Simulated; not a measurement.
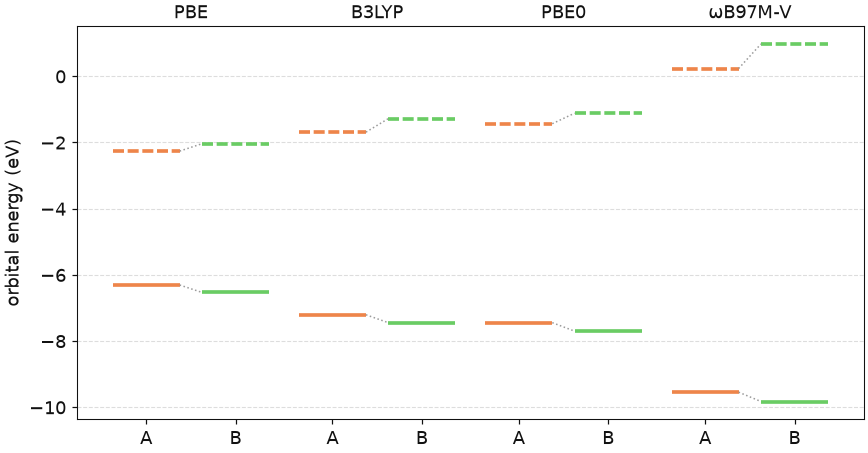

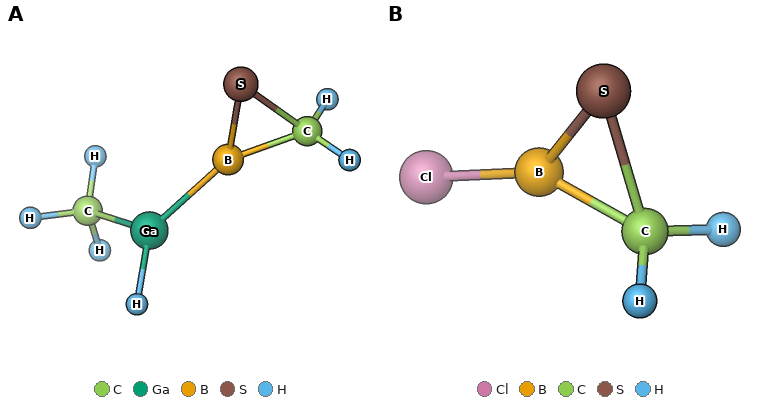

One change: A, C₂H₆BGaS (SMILES [CH3][GaH][B]1CS1), becomes B, CH₂BClS (SMILES ClB1CS1). CH₄Ga (bound through Ga) on B is replaced by Cl. HOMO (solid) and LUMO (dashed) computed in def2-TZVPP at PBE0-D4/def2-TZVP geometries, both minima by their frequencies, gas phase. Empty levels above zero depend strongly on the basis.

What does the change do to HOMO and LUMO?

PBE: the HOMO falls by 0.22 eV, the LUMO rises by 0.22 eV, and the separation goes from 4.05 to 4.49 eV. B3LYP: the HOMO falls by 0.24 eV, the LUMO rises by 0.41 eV, and the separation goes from 5.52 to 6.17 eV. PBE0: the HOMO falls by 0.26 eV, the LUMO rises by 0.32 eV, and the separation goes from 6.01 to 6.59 eV. ωB97M-V: the HOMO falls by 0.28 eV, the LUMO rises by 0.74 eV, and the separation goes from 9.78 to 10.80 eV.

Do the functionals agree on the effect?

They agree on the direction for both levels; the HOMO shift lies between −0.28 and −0.22 eV and the LUMO shift between 0.22 and 0.74 eV, while the separations themselves differ by up to 6.3 eV between functionals.

Note: one conformer of each flexible molecule.
